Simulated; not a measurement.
# HfHg: one candidate of a structure search

Aim: relax a trial structure of HfHg and see where it ends.

Method: DFT PBE, scalar-relativistic, plane waves, PAW.

**1. The system as given**

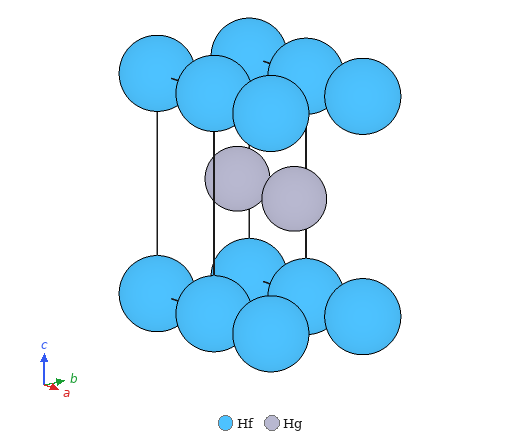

Start, viewed slightly off an axis; hafnium blue, mercury light grey. 2×1×1 cells are drawn. Atoms on the faces are drawn again on the opposite ones.

Coordinates:

```
CELL_PARAMETERS angstrom
3.40550 0.00000 0.00000
-1.70275 2.94925 0.00000
0.00000 0.00000 5.05169
ATOMIC_POSITIONS crystal
Hf 0.00000 0.00000 0.00000
Hg 0.33333 0.66667 0.50000
```

A structure generator made this guess: close-packed layers stacked AB|A (P-6m2, No. 187). Lengths come from tabulated atomic sizes and are only a guess.

**2. Probe: one point on a coarse mesh**

input.yaml reads:

```yaml
crystal:
  lattice:
    - [3.40550221, 0.0, 0.0]
    - [-1.70275111, 2.94925143, 0.0]
    - [0.0, 0.0, 5.05169388]
  atoms:
    - { symbol: Hf, position: [0.0, 0.0, 0.0] }
    - { symbol: Hg, position: [0.33333333, 0.66666667, 0.5] }
basis:
  ecutwfc: 420
kpoints:
  mp_grid: { grid: [6, 6, 4] }
hamiltonian:
  xc: pbe
scf:
  occupations: { method: gaussian, width: 0.1 }
  lower_state_search: "off"
output:
  forces: true
  stress: true
  eigenvalues: true
```

On the command line:

```bash
$ dft run input.yaml --threads 1 --pin off --max-ram 2560MiB --backend cpu --events-out ev --progress --plain --runs-dir out
```

The program printed, cut to the lines that bear on the results:

```text
Warning: RAYON_NUM_THREADS=1 ignored (pool sized by the plan → 1); use --threads N
[...]
Pseudopotentials: kind: paw
Pseudopotential: Hf, paw, valence charge 26, recommended cutoff 420 eV (normal), Hf.paw
Pseudopotential: Hg, paw, valence charge 20, recommended cutoff 420 eV (normal), Hg.paw
Functional definition: PBE
[...]
Crystal: 2 atoms, lattice volume = 50.738 Å³
Basis set: ecut = 420 eV, 989 PW (Γ), exchange–correlation on 48×48×72 points (8 copies of the dense FFT grid, shifted against one another)
Bands: 28, of which v1, the nominal top of the filled ones, is band 23 counted from 1 (22 counted from 0)
Symmetry: 12 space group operations
Space group: P-6m2 (ITA 187), of the structure as read, at distance tolerance 3.7e-5 Å
[...]
SCF iter   7: F=-29534.401363 eV  HF=-29534.401363 eV  |F-HF|=1.25e-8  |Δ(HF+E_count)|=   5.01e-8  Δρ=7.33e-6  dr2=2.84e-8  ethr=2.17e-10  ⟨swp⟩=5.5  Hψ=2171  notcnv=0
[...]
SCF converged after 7 iterations
Free energy (F): -29534.401363 eV
[...]
E sigma→0 (E₀):  -29534.392202 eV
Entropy (-TS):   -0.018323 eV (-9.161 meV/atom)
Fermi energy:    15.515219 eV
[...]
--- Forces (eV/Å), atoms counted from 1 ---
  atom   1  Hf    -0.00000000    -0.00000000     0.00000000
  atom   2  Hg     0.00000000    -0.00000000     0.00000000
[...]
--- Stress (GPa, compression-positive) ---
       -9.491372       0.000000       0.000000
        0.000000      -9.491372       0.000000
        0.000000       0.000000     -10.050220
  P = ⅓ Tr σ = -9.6777 GPa (-96.777 kbar)
--- Band table (eV; the first three rows and the last of 21) ---
[... band rows left out ...]
[...]
```

It took 6.7 s on 1 thread of Intel Xeon at 2.50GHz (Skylake/Cascade Lake), shared host; peak memory 0.35 GiB.

From the probe: pressure -9.7 GPa, largest force 0.00 eV/Å, gap on this mesh none (metal). A cheap, loose relaxation comes first.

[end of part 1 of 3]
